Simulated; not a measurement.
# Work function of Li(110) under O

r²SCAN in the unnamed code; the work function is that of the covered face.

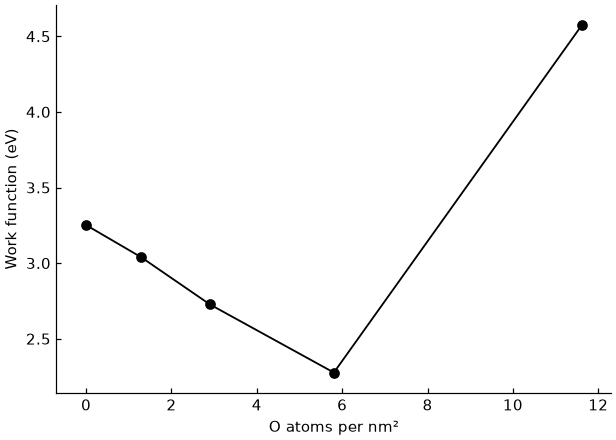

The clean face has 3.25 eV. With O the work function first falls to 2.28 eV at 5.8 per nm² and then rises to 4.57 eV at 11.6 per nm², the densest layer that was run. Whether layers this dense form on the real surface isn't tested.

Values given without a source come from calculations.

Wall times in the study that this comes from, which may hold more runs than are used here (unnamed code, r2SCAN, cutoff 500 eV), all on 4 threads of Intel Xeon 6975P-C (Granite Rapids), shared host:

| run | formula | atoms | k-mesh | wall time |
| --- | --- | --- | --- | --- |
| relaxation of atoms | Li | 4 | 11×11×1 | 6.2 s |
| relaxation of atoms | Li36O | 37 | 4×4×1 | 10 min |
| relaxation of atoms and DOS | Li16O | 17 | 6×6×1 | 4 min |
| relaxation of atoms and DOS | Li8O | 18 | 6×6×1 | 3.8 min |
| relaxation of atoms | Li4O | 5 | 11×11×1 | 72 s |
